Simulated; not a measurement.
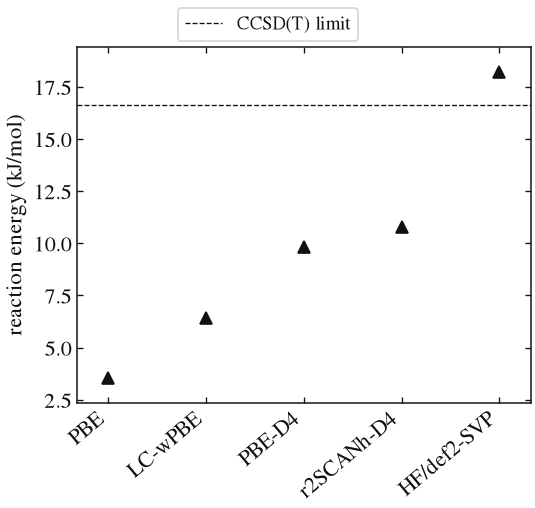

Electronic reaction energy of GeSi₂H₆O₂ ([SiH3][O][Ge][O][SiH3]) [singlet] + H₂O (O) → GeSiH₄O₂ ([OH][Ge][O][SiH3]) [singlet] + SiH₄O (O[SiH3]) (SMILES in brackets) at several levels (functionals in def2-TZVPP unless a basis is named), isolated molecules at PBE0-D4 triple-zeta geometries, minima by their frequencies, no zero-point or thermal terms. The line is frozen-core CCSD(T) at the basis limit (MP2 extrapolated from triple and quadruple zeta, plus CCSD(T) less MP2 in a smaller set). No dispersion term is added to PBE and LC-wPBE. The distance of HF/def2-SVP to the limit includes basis error.

**What range do the values span, the line included?**

From 3.5 kJ/mol (PBE) to 18.2 kJ/mol (HF/def2-SVP).

**Give the values.**

```csv
level,kJ/mol,less CCSD(T) limit
PBE,3.5,−13.1
LC-wPBE,6.4,−10.2
PBE-D4,9.8,−6.8
r2SCANh-D4,10.8,−5.9
HF/def2-SVP,18.2,1.6
CCSD(T) limit,16.6,0.0
```

Known limits of this run: no scalar relativity up to krypton; outer-core shells are correlated without core-valence functions, which makes the correlated values less sure; one conformer of each flexible molecule.
